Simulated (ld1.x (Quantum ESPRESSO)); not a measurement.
# A TM potential for thallium, from input to tests, part 2 of 2

Do these settings give a usable potential? It is generated, then checked for transferability, scattering, ghosts and hardness.

ld1.x (Quantum ESPRESSO) 7.5; LDA (PW92), scalar-relativistic. The steps go on from the part before.

### 3 Transferability test

Contents of Tl.test.in:

```
 &input
   title='Tl', zed=81., rel=1, dft='PW', iswitch=2,
   config='[Xe] 4f14 5d10 6s2 6p1'
 /
 &test
   file_pseudo='Tl.UPF', nconf=10,
   configts(1)='5d10 6s2 6p1',
   configts(2)='5d10 6s2 6p0',
   configts(3)='5d10 6s1 6p0',
   configts(4)='5d10 6s0 6p0',
   configts(5)='5d9 6s0 6p0',
   configts(6)='5d9 6s2 6p2',
   configts(7)='5d10 6s1 6p2',
   configts(8)='5d10 6s2 6p0.5',
   configts(9)='5d10 6s2 6p1', lsdts(9)=1,
   configts(10)='5d10 6s1 6p0', lsdts(10)=1
 /
```

Launch:

```bash
ld1.x < Tl.test.in > Tl.test.out
```

Tl.test.out, the pseudopotential blocks, each with the warnings that came before it:

```text
     ---------------------- Testing the pseudopotential ----------------------

     Tl
     scalar relativistic calculation

     atomic number is 81.00   valence charge is 13.00
     dft =PW   lsd =0 sic =0 latt =0  beta=0.20 tr2=1.0E-14
     mesh =1281 r(mesh) = 100.03807 xmin = -7.00 dx = 0.01250

     n l     nl             e AE (Ry)        e PS (Ry)    De AE-PS (Ry)
     3 2     5D   1(10.00)       -1.14831       -1.14832        0.00001
     1 0     6S   1( 2.00)       -0.72246       -0.72247        0.00000
     2 1     6P   1( 1.00)       -0.18932       -0.18932       -0.00000

     eps = 5.3E-15  iter = 16

     Etot =  -40469.940093 Ry,  -20234.970047 Ha, -550621.585612 eV
     Etotps =  -135.741822 Ry,     -67.870911 Ha,   -1846.861577 eV

     Ekin =      63.817716 Ry,      31.908858 Ha,     868.284259 eV
     Encl =    -175.502204 Ry,     -87.751102 Ha,   -2387.829125 eV
     Ehrt =      91.185435 Ry,      45.592718 Ha,    1240.641047 eV
     Ecxc =     -52.755760 Ry,     -26.377880 Ha,    -717.778680 eV
     (Ecc =     -33.698957 Ry,     -16.849478 Ha,    -458.497661 eV)
     Epseu=     -62.487010 Ry,     -31.243505 Ha,    -850.179078 eV

     ---------------------- End of pseudopotential test ----------------------

     ---------------------- Testing the pseudopotential ----------------------

     Tl
     scalar relativistic calculation

     atomic number is 81.00   valence charge is 13.00
     dft =PW   lsd =0 sic =0 latt =0  beta=0.20 tr2=1.0E-14
     mesh =1281 r(mesh) = 100.03807 xmin = -7.00 dx = 0.01250

     n l     nl             e AE (Ry)        e PS (Ry)    De AE-PS (Ry)
     3 2     5D   1(10.00)       -1.68900       -1.68843       -0.00057
     1 0     6S   1( 2.00)       -1.22645       -1.22692        0.00047
     2 1     6P   1( 0.00)       -0.62020       -0.62062        0.00042

     eps = 1.0E-15  iter =  9

     Etot =  -40469.542945 Ry,  -20234.771473 Ha, -550616.182140 eV
     Etotps =  -135.344388 Ry,     -67.672194 Ha,   -1841.454212 eV
     dEtot_ae =       0.397148 Ry
     dEtot_ps =       0.397434 Ry,   Delta E=      -0.000286 Ry

     Ekin =      63.787637 Ry,      31.893818 Ha,     867.875008 eV
     Encl =    -168.336537 Ry,     -84.168268 Ha,   -2290.335261 eV
     Ehrt =      84.455866 Ry,      42.227933 Ha,    1149.080591 eV
     Ecxc =     -52.406829 Ry,     -26.203415 Ha,    -713.031234 eV
     (Ecc =     -33.698957 Ry,     -16.849478 Ha,    -458.497661 eV)
     Epseu=     -62.844525 Ry,     -31.422262 Ha,    -855.043316 eV

     ---------------------- End of pseudopotential test ----------------------

     ---------------------- Testing the pseudopotential ----------------------

     Tl
     scalar relativistic calculation

     atomic number is 81.00   valence charge is 13.00
     dft =PW   lsd =0 sic =0 latt =0  beta=0.20 tr2=1.0E-14
     mesh =1281 r(mesh) = 100.03807 xmin = -7.00 dx = 0.01250

     n l     nl             e AE (Ry)        e PS (Ry)    De AE-PS (Ry)
     3 2     5D   1(10.00)       -2.45631       -2.45674        0.00043
     1 0     6S   1( 1.00)       -1.89772       -1.90006        0.00234
     2 1     6P   1( 0.00)       -1.19909       -1.20205        0.00296

     eps = 9.4E-16  iter =  7

     Etot =  -40467.985156 Ry,  -20233.992578 Ha, -550594.987343 eV
     Etotps =  -133.784694 Ry,     -66.892347 Ha,   -1820.233490 eV
     dEtot_ae =       1.954937 Ry
     dEtot_ps =       1.957128 Ry,   Delta E=      -0.002192 Ry

     Ekin =      64.345261 Ry,      32.172630 Ha,     875.461871 eV
     Encl =    -158.471316 Ry,     -79.235658 Ha,   -2156.112093 eV
     Ehrt =      75.573721 Ry,      37.786861 Ha,    1028.232862 eV
     Ecxc =     -51.794038 Ry,     -25.897019 Ha,    -704.693791 eV
     (Ecc =     -33.698957 Ry,     -16.849478 Ha,    -458.497661 eV)
     Epseu=     -63.438322 Ry,     -31.719161 Ha,    -863.122339 eV

     ---------------------- End of pseudopotential test ----------------------

     ---------------------- Testing the pseudopotential ----------------------

     Tl
     scalar relativistic calculation

     atomic number is 81.00   valence charge is 13.00
     dft =PW   lsd =0 sic =0 latt =0  beta=0.20 tr2=1.0E-14
     mesh =1281 r(mesh) = 100.03807 xmin = -7.00 dx = 0.01250

     n l     nl             e AE (Ry)        e PS (Ry)    De AE-PS (Ry)
     3 2     5D   1(10.00)       -3.27818       -3.27912        0.00093
     1 0     6S   1( 0.00)       -2.60633       -2.61078        0.00445
     2 1     6P   1( 0.00)       -1.81831       -1.82748        0.00917  !

     eps = 5.1E-16  iter =  7

     Etot =  -40465.736313 Ry,  -20232.868157 Ha, -550564.390277 eV
     Etotps =  -131.531684 Ry,     -65.765842 Ha,   -1789.579734 eV
     dEtot_ae =       4.203780 Ry
     dEtot_ps =       4.210138 Ry,   Delta E=      -0.006358 Ry

     Ekin =      64.870466 Ry,      32.435233 Ha,     882.607653 eV
     Encl =    -148.043745 Ry,     -74.021872 Ha,   -2014.237762 eV
     Ehrt =      66.800138 Ry,      33.400069 Ha,     908.862178 eV
     Ecxc =     -51.153491 Ry,     -25.576745 Ha,    -695.978697 eV
     (Ecc =     -33.698957 Ry,     -16.849478 Ha,    -458.497661 eV)
     Epseu=     -64.005053 Ry,     -32.002526 Ha,    -870.833106 eV

     ---------------------- End of pseudopotential test ----------------------

     Warning: n=1, l=0 expected 0 nodes, found 1
     ---------------------- Testing the pseudopotential ----------------------

     Tl
     scalar relativistic calculation

     atomic number is 81.00   valence charge is 13.00
     dft =PW   lsd =0 sic =0 latt =0  beta=0.20 tr2=1.0E-14
     mesh =1281 r(mesh) = 100.03807 xmin = -7.00 dx = 0.01250

     n l     nl             e AE (Ry)        e PS (Ry)    De AE-PS (Ry)
     3 2     5D   1( 9.00)       -4.39001       -4.42175        0.03174  !
     1 0     6S   1( 0.00)       -3.47987       -3.59530        0.11544  !
     2 1     6P   1( 0.00)       -2.58000       -2.61261        0.03260  !

     eps = 9.2E-15  iter = 14

     Etot =  -40461.909339 Ry,  -20230.954670 Ha, -550512.321643 eV
     Etotps =  -127.687737 Ry,     -63.843869 Ha,   -1737.280171 eV
     dEtot_ae =       8.030754 Ry
     dEtot_ps =       8.054085 Ry,   Delta E=      -0.023331 Ry

     Ekin =      61.100121 Ry,      30.550061 Ha,     831.309502 eV
     Encl =    -134.866641 Ry,     -67.433320 Ha,   -1834.954129 eV
     Ehrt =      55.694798 Ry,      27.847399 Ha,     757.766332 eV
     Ecxc =     -49.745683 Ry,     -24.872841 Ha,    -676.824495 eV
     (Ecc =     -33.698957 Ry,     -16.849478 Ha,    -458.497661 eV)
     Epseu=     -59.870333 Ry,     -29.935167 Ha,    -814.577380 eV

     ---------------------- End of pseudopotential test ----------------------

     ---------------------- Testing the pseudopotential ----------------------

     Tl
     scalar relativistic calculation

     atomic number is 81.00   valence charge is 13.00
     dft =PW   lsd =0 sic =0 latt =0  beta=0.20 tr2=1.0E-14
     mesh =1281 r(mesh) = 100.03807 xmin = -7.00 dx = 0.01250

     n l     nl             e AE (Ry)        e PS (Ry)    De AE-PS (Ry)
     3 2     5D   1( 9.00)       -1.46438       -1.48733        0.02295  !
     1 0     6S   1( 2.00)       -0.87843       -0.87608       -0.00234
     2 1     6P   1( 2.00)       -0.27086       -0.26994       -0.00092

     eps = 2.3E-15  iter = 16

     Etot =  -40468.863814 Ry,  -20234.431907 Ha, -550606.942091 eV
     Etotps =  -134.653148 Ry,     -67.326574 Ha,   -1832.049416 eV
     dEtot_ae =       1.076279 Ry
     dEtot_ps =       1.088674 Ry,   Delta E=      -0.012395 Ry

     Ekin =      60.723054 Ry,      30.361527 Ha,     826.179235 eV
     Encl =    -172.272240 Ry,     -86.136120 Ha,   -2343.883229 eV
     Ehrt =      87.457926 Ry,      43.728963 Ha,    1189.925697 eV
     Ecxc =     -52.042574 Ry,     -26.021287 Ha,    -708.075298 eV
     (Ecc =     -33.698957 Ry,     -16.849478 Ha,    -458.497661 eV)
     Epseu=     -58.519314 Ry,     -29.259657 Ha,    -796.195822 eV

     ---------------------- End of pseudopotential test ----------------------

     ---------------------- Testing the pseudopotential ----------------------

     Tl
     scalar relativistic calculation

     atomic number is 81.00   valence charge is 13.00
     dft =PW   lsd =0 sic =0 latt =0  beta=0.20 tr2=1.0E-14
     mesh =1281 r(mesh) = 100.03807 xmin = -7.00 dx = 0.01250

     n l     nl             e AE (Ry)        e PS (Ry)    De AE-PS (Ry)
     3 2     5D   1(10.00)       -1.28225       -1.28217       -0.00008
     1 0     6S   1( 1.00)       -0.81474       -0.81490        0.00016
     2 1     6P   1( 2.00)       -0.24803       -0.24793       -0.00010

     eps = 4.3E-15  iter =  9

     Etot =  -40469.389941 Ry,  -20234.694970 Ha, -550614.100407 eV
     Etotps =  -135.191373 Ry,     -67.595686 Ha,   -1839.372332 eV
     dEtot_ae =       0.550152 Ry
     dEtot_ps =       0.550449 Ry,   Delta E=      -0.000297 Ry

     Ekin =      64.398476 Ry,      32.199238 Ha,     876.185906 eV
     Encl =    -173.970332 Ry,     -86.985166 Ha,   -2366.986947 eV
     Ehrt =      89.565082 Ry,      44.782541 Ha,    1218.595020 eV
     Ecxc =     -52.586632 Ry,     -26.293316 Ha,    -715.477581 eV
     (Ecc =     -33.698957 Ry,     -16.849478 Ha,    -458.497661 eV)
     Epseu=     -62.597967 Ry,     -31.298984 Ha,    -851.688730 eV

     ---------------------- End of pseudopotential test ----------------------

     ---------------------- Testing the pseudopotential ----------------------

     Tl
     scalar relativistic calculation

     atomic number is 81.00   valence charge is 13.00
     dft =PW   lsd =0 sic =0 latt =0  beta=0.20 tr2=1.0E-14
     mesh =1281 r(mesh) = 100.03807 xmin = -7.00 dx = 0.01250

     n l     nl             e AE (Ry)        e PS (Ry)    De AE-PS (Ry)
     3 2     5D   1(10.00)       -1.40231       -1.40183       -0.00047
     1 0     6S   1( 2.00)       -0.96145       -0.96152        0.00007
     2 1     6P   1( 0.50)       -0.39363       -0.39368        0.00005

     eps = 6.9E-15  iter =  7

     Etot =  -40469.795582 Ry,  -20234.897791 Ha, -550619.619438 eV
     Etotps =  -135.597238 Ry,     -67.798619 Ha,   -1844.894411 eV
     dEtot_ae =       0.144511 Ry
     dEtot_ps =       0.144584 Ry,   Delta E=      -0.000073 Ry

     Ekin =      63.799482 Ry,      31.899741 Ha,     868.036175 eV
     Encl =    -172.143982 Ry,     -86.071991 Ha,   -2342.138196 eV
     Ehrt =      87.968314 Ry,      43.984157 Ha,    1196.869891 eV
     Ecxc =     -52.593097 Ry,     -26.296549 Ha,    -715.565545 eV
     (Ecc =     -33.698957 Ry,     -16.849478 Ha,    -458.497661 eV)
     Epseu=     -62.627955 Ry,     -31.313978 Ha,    -852.096737 eV

     ---------------------- End of pseudopotential test ----------------------

     ---------------------- Testing the pseudopotential ----------------------

     Tl
     scalar relativistic calculation

     atomic number is 81.00   valence charge is 13.00
     dft =PW   lsd =1 sic =0 latt =0  beta=0.20 tr2=1.0E-14
     mesh =1281 r(mesh) = 100.03807 xmin = -7.00 dx = 0.01250

     n l     nl             e AE (Ry)        e PS (Ry)    De AE-PS (Ry)
     3 2     5D   1( 5.00)       -1.14833       -1.14866        0.00033
     1 0     6S   1( 1.00)       -0.73366       -0.73371        0.00006
     2 1     6P   1( 1.00)       -0.20374       -0.20375        0.00000
     3 2     5D   2( 5.00)       -1.14196       -1.14186       -0.00010
     1 0     6S   2( 1.00)       -0.70443       -0.70448        0.00005
     2 1     6P   2( 0.00)       -0.16723       -0.16728        0.00005

     eps = 4.0E-15  iter = 11

     Etot =  -40469.949121 Ry,  -20234.974560 Ha, -550621.708443 eV
     Etotps =  -135.750839 Ry,     -67.875420 Ha,   -1846.984263 eV
     dEtot_ae =      -0.009028 Ry
     dEtot_ps =      -0.009017 Ry,   Delta E=      -0.000011 Ry

     Ekin =      63.824504 Ry,      31.912252 Ha,     868.376615 eV
     Encl =    -175.540460 Ry,     -87.770230 Ha,   -2388.349624 eV
     Ehrt =      91.222702 Ry,      45.611351 Ha,    1241.148093 eV
     Ecxc =     -52.768515 Ry,     -26.384258 Ha,    -717.952223 eV
     (Ecc =     -33.698957 Ry,     -16.849478 Ha,    -458.497661 eV)
     Epseu=     -62.489071 Ry,     -31.244536 Ha,    -850.207124 eV

     ---------------------- End of pseudopotential test ----------------------

     ---------------------- Testing the pseudopotential ----------------------

     Tl
     scalar relativistic calculation

     atomic number is 81.00   valence charge is 13.00
     dft =PW   lsd =1 sic =0 latt =0  beta=0.20 tr2=1.0E-14
     mesh =1281 r(mesh) = 100.03807 xmin = -7.00 dx = 0.01250

     n l     nl             e AE (Ry)        e PS (Ry)    De AE-PS (Ry)
     3 2     5D   1( 5.00)       -2.46630       -2.46749        0.00119
     1 0     6S   1( 1.00)       -1.92405       -1.92640        0.00235
     2 1     6P   1( 0.00)       -1.22334       -1.22614        0.00280
     3 2     5D   2( 5.00)       -2.44306       -2.44236       -0.00069
     1 0     6S   2( 0.00)       -1.86527       -1.86754        0.00227
     2 1     6P   2( 0.00)       -1.16799       -1.17117        0.00318

     eps = 8.7E-16  iter =  9

     Etot =  -40467.999724 Ry,  -20233.999862 Ha, -550595.185540 eV
     Etotps =  -133.799291 Ry,     -66.899646 Ha,   -1820.432099 eV
     dEtot_ae =       1.940370 Ry
     dEtot_ps =       1.942531 Ry,   Delta E=      -0.002161 Ry

     Ekin =      64.357845 Ry,      32.178922 Ha,     875.633082 eV
     Encl =    -158.486026 Ry,     -79.243013 Ha,   -2156.312240 eV
     Ehrt =      75.587298 Ry,      37.793649 Ha,    1028.417579 eV
     Ecxc =     -51.812148 Ry,     -25.906074 Ha,    -704.940190 eV
     (Ecc =     -33.698957 Ry,     -16.849478 Ha,    -458.497661 eV)
     Epseu=     -63.446259 Ry,     -31.723129 Ha,    -863.230330 eV

     ---------------------- End of pseudopotential test ----------------------
```

Excitation and ionisation energies from 5d10 6s2 6p1, with the error of the potential. Spin-polarised rows fill open shells by Hund's rule and count from the unpolarised reference. A star marks tests that logged a warning.

| valence configuration | charge | ΔE all-electron (eV) | error AE − PS (meV) |
| --- | --- | --- | --- |
| 5d10 6s2 6p0 | +1 | 5.403 | -3.9 |
| 5d10 6s1 6p0 | +2 | 26.598 | -30 |
| 5d10 6s0 6p0 | +3 | 57.195 | -87 |
| 5d9 6s0 6p0 * | +4 | 109.264 | -317 |
| 5d9 6s2 6p2 | 0 | 14.644 | -169 |
| 5d10 6s1 6p2 | 0 | 7.485 | -4.0 |
| 5d10 6s2 6p0.5 | +0.5 | 1.966 | -1.0 |
| 5d10 6s2 6p1 (spin-polarised) | 0 | -0.123 | -0.1 |
| 5d10 6s1 6p0 (spin-polarised) | +2 | 26.400 | -29 |

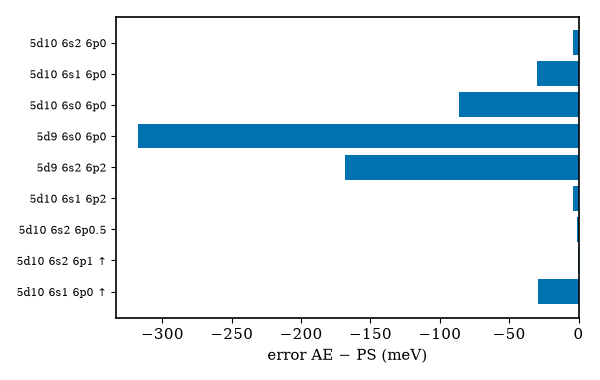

Error of the potential in each test configuration; ↑ marks spin-polarised tests.

### 4 Scattering by logarithmic derivatives

Taken from the files of the generation run. The phase is arctan(r·u′/u) with u = r·R, unwrapped, with energies in Ry. A pole is an energy at which the radial function vanishes at the test radius. The pseudo phase is shifted by a multiple of π to meet the all-electron one at the reference energy. Levels narrower than the energy grid can be missing from the poles. The last column is the largest difference on the grid between −1 and +1 Ry.

| channel | radius (bohr) | reference (Ry) | poles AE | poles PS | window around the reference with phases within 0.05 rad (Ry) | largest difference near zero (rad) |
| --- | --- | --- | --- | --- | --- | --- |
| s | 2.34 | -0.72 | 1.86 | 2.02 | below 4.7 | 0.009 |
| p | 2.34 | -0.19 | 4.01 | 2.47 | below 0.5 | 0.073 |
| d | 2.34 | -1.15 | -0.76 | -0.74 | below 0.8 | 0.054 |

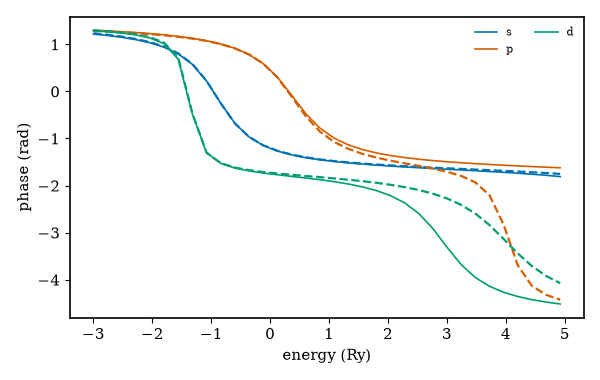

All-electron (solid) and pseudo (dashed) phases against energy.

### 5 Cutoff and ghost test in a Bessel basis

This step uses the generator's waves and projectors in a separate script. Basis: spherical Bessel functions vanishing at 20 bohr, q² up to the cutoff; potential fixed at the reference.

All-electron valence levels (Ry): 6s -0.7225, 5d -1.1483, 6p -0.1893. The lowest levels of each channel (Ry) by cutoff; the last column sums, over occupied levels, occupation times the distance from the level at 400 Ry. A positive value at high cutoff is not a bound level.

```tsv
cutoff (Ry)	s #1	s #2	d #1	p #1	f #1	Σ f·Δε (mRy)
8	-1.8776	-0.7076	0.0278	-0.1757	0.1005	11804.6
12	-3.4455	-0.7149	-0.0601	-0.1762	0.1005	10910.3
18	-4.0584	-0.7184	-0.5691	-0.1823	0.1005	5807.7
25	-4.0858	-0.7215	-0.9185	-0.1883	0.1005	2300.9
35	-4.0937	-0.7222	-1.1144	-0.1889	0.1005	339.5
40	-4.0946	-0.7223	-1.1386	-0.1890	0.1005	97.9
50	-4.0963	-0.7224	-1.1477	-0.1892	0.1005	6.7
60	-4.0977	-0.7225	-1.1482	-0.1892	0.1005	1.6
80	-4.0988	-0.7225	-1.1482	-0.1893	0.1005	1.0
100	-4.1001	-0.7225	-1.1483	-0.1893	0.1005	0.1
400	-4.1003	-0.7225	-1.1483	-0.1893	0.1005	0.0
```

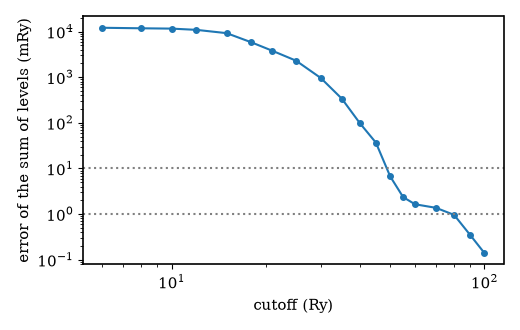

Occupation-weighted error of the valence levels against the cutoff; the dotted lines mark 10 and 1 mRy.

The sum stays within 10 mRy from 50 Ry and within 1 mRy from 80 Ry. The sum leaves out empty levels, which can need more. Ghost test: ghost state, bound below the all-electron valence or empty levels of the same l: s at -55.8 eV.

### 6 Results

This closing draws on all 2 parts.

| quantity | value |
| --- | --- |
| cutoffs for 10 and 1 mRy, occupied levels | 50 Ry and 80 Ry |
| bound ghosts | s at -55.79 eV |
| largest test error (AE − PS), unpolarised tests | -317 meV, for 5d9 6s0 6p0 (this test logged a warning) |
| largest phase difference near zero energy, channels read | 0.073 rad |

It has a bound ghost (s), a state that the atom doesn't have, and that rules the file out. The worst unpolarised test, 5d9 6s0 6p0, is off by 317 meV on 109.3 eV; by total energies transferability rates as fair for so large an energy. That test lies far up in energy; among those under 40 eV, nearer to bonding, the largest error is 169 meV. It counts as of middling hardness, with 50 Ry needed at the looser tolerance. The slowest occupied level is 5d: taken alone it needs 50 Ry to come within 1 mRy, against 30 Ry for 6p. Near zero energy the largest phase difference among the channels read is 0.07 rad, in the p channel. All of this concerns the isolated atom, not yet a solid.

Run time: the run behind this needed 2.3 s of wall time on one thread of Arm Neoverse V1. The machine was shared with other jobs, which can slow a run.
